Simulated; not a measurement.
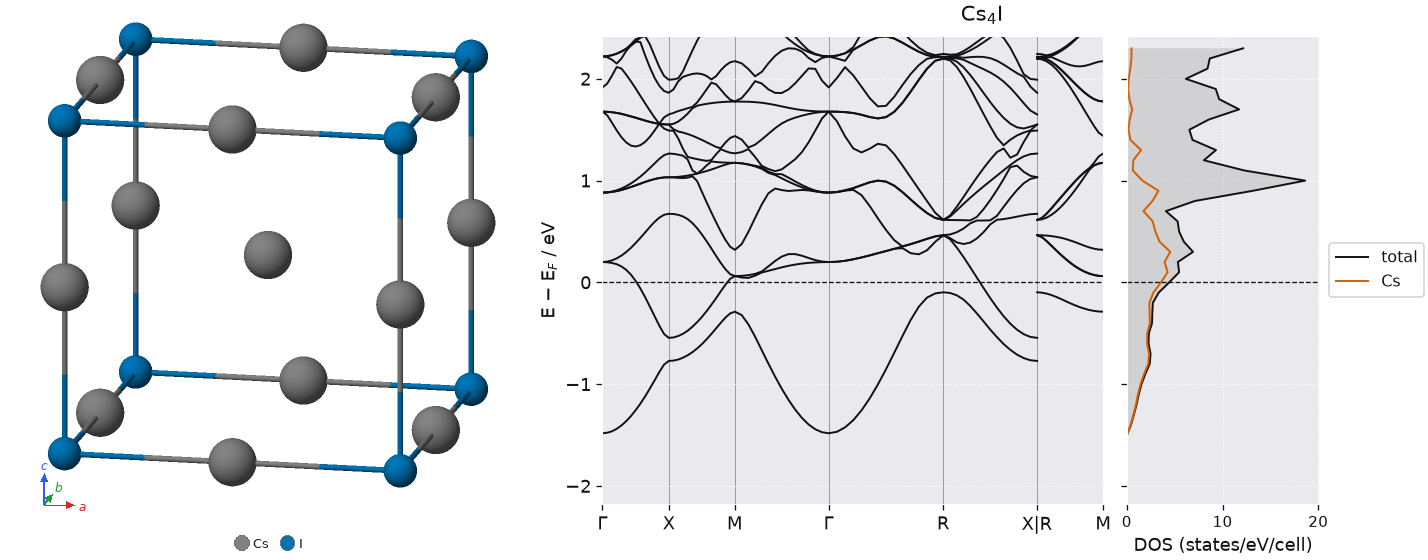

Band structure and density of states, beside the structure. Energies are counted from the Fermi level. The partial curves are projected on Löwdin-orthogonalised atomic shells; they sum to less than the total at higher energies, where shells without a projector contribute.

Structure: Cs4I, space group Pm-3m (No. 221), 5 atoms in the cell.

Level of theory: DFT PBE, scalar-relativistic, plane waves, PAW, no spin polarisation, 6×6×6 k mesh, 420 eV cutoff, Gaussian smearing of 0.1 eV.

Is there a gap at the Fermi level?

A metal: 1 band crosses the Fermi level along this path.

What carries the states at the Fermi level?

By projected weight, the states within 0.3 eV of the Fermi level are Cs almost alone; the projections cover about 85 % of the total there.

The structure is an invented one, so it need not be a known or stable phase.

Cost: the PBE single point behind this (5 atoms in its input) took 2.2 min of wall time on one thread of Intel Xeon Platinum 8259CL (Skylake/Cascade Lake), with a peak memory of 1.2 GiB. The host was shared with other jobs. The program was a development build.
